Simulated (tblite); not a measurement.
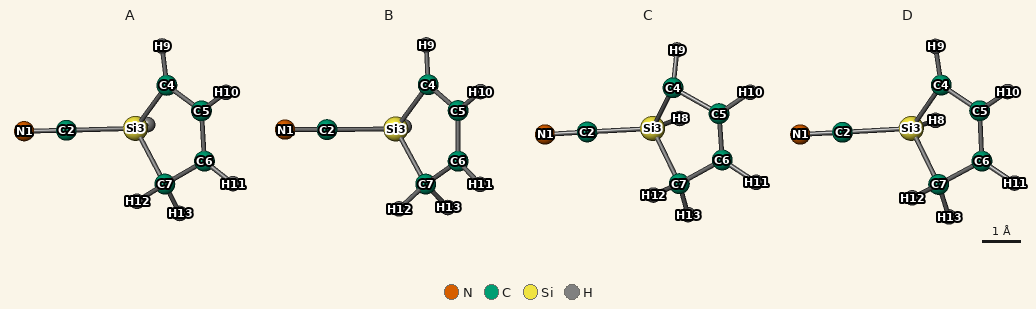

4 geometries from one relaxation of C5H6NSi (multiplicity 2), in shuffled order. A ball-and-stick model, seen at a tilt.

These are results of GFN2-xTB geometry optimisation, gas phase (tblite), not measurements. 

### Put them in the order of the run, from the start to the converged end.

C, D, A, B. They are steps 0, 10, 30, 69, at +27.9 kcal/mol, +3.47 kcal/mol, +0.92 kcal/mol relative to the last. The energy falls by 27.9 kcal/mol in 69 geometry steps. The largest move after the best rigid fit is that of H11, 0.76 Å. By element the largest moves are H 0.76 Å, C 0.62 Å, N 0.57 Å, Si 0.18 Å. Near-neighbour distances that change, for instance: C2–Si3 1.774 → 1.873 Å, C5–C6 1.276 → 1.371 Å, C4–C5 1.468 → 1.391 Å, C5–H10 1.131 → 1.081 Å. Bond angles that change, for instance: Si3–C4–H9 108.0° → 128.9°, Si3–C4–C5 98.9° → 109.9°, C2–Si3–H8 115.3° → 106.7°.

The GFN2-xTB geometry optimisation behind this (13 atoms in its input) took 0.34 s of wall time on one thread of Arm Neoverse V2, with a peak memory of 0.18 GiB. The host was shared with other jobs, which can slow a run.
